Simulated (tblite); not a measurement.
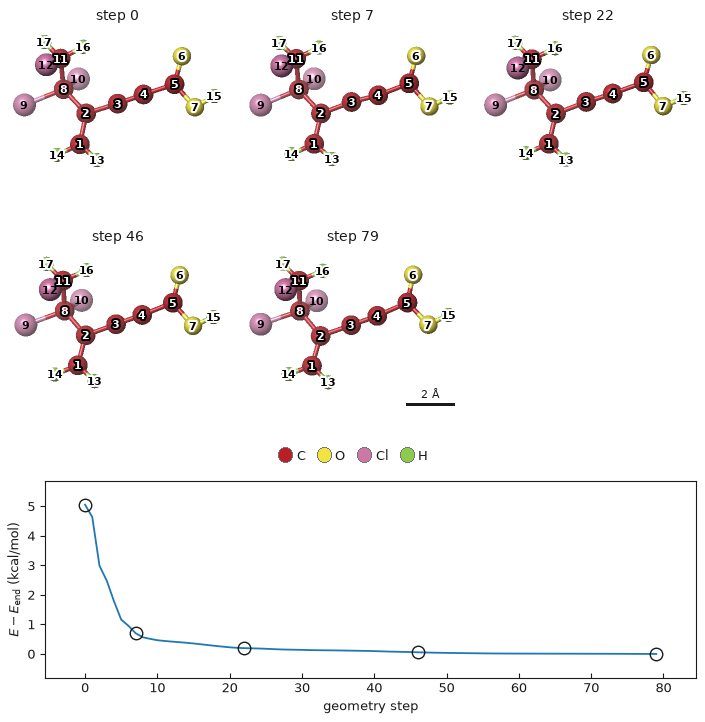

Frames of a relaxation of C$_{7}$H$_{5}$Cl$_{3}$O$_{2}$, marked on the history of the run. The picture is a ball-and-stick view, seen at a tilt.

Theory: GFN2-xTB geometry optimisation, gas phase in tblite. 

### Describe the path.

The energy falls by 5.06 kcal/mol in 79 geometry steps. The atom that moves furthest after the best rigid fit is Cl12 (0.24 Å). Largest moves by element: Cl 0.24 Å, H 0.23 Å, O 0.21 Å, C 0.16 Å. Among the contacts that change: C8–Cl9 1.813 → 1.774 Å, C2–C3 1.444 → 1.415 Å, C1–C2 1.358 → 1.331 Å, C5–O6 1.226 → 1.203 Å. Among the angles between lasting bonds that change: C1–C2–C3 114.5° → 121.4°, C5–O7–H15 104.1° → 110.1°, C3–C2–C8 118.9° → 113.5°. Cost: 0.99 s on 2 threads of AMD EPYC 7R13 Processor, on a shared host. From step 0 to 7: C3 moves most (0.09 Å), energy −4.36 kcal/mol. From step 7 to 22: Cl12 moves most (0.10 Å), energy −0.51 kcal/mol. From step 22 to 46: Cl12 moves most (0.11 Å), energy −0.14 kcal/mol. From step 46 to 79: H15 moves most (0.09 Å), energy −0.06 kcal/mol.
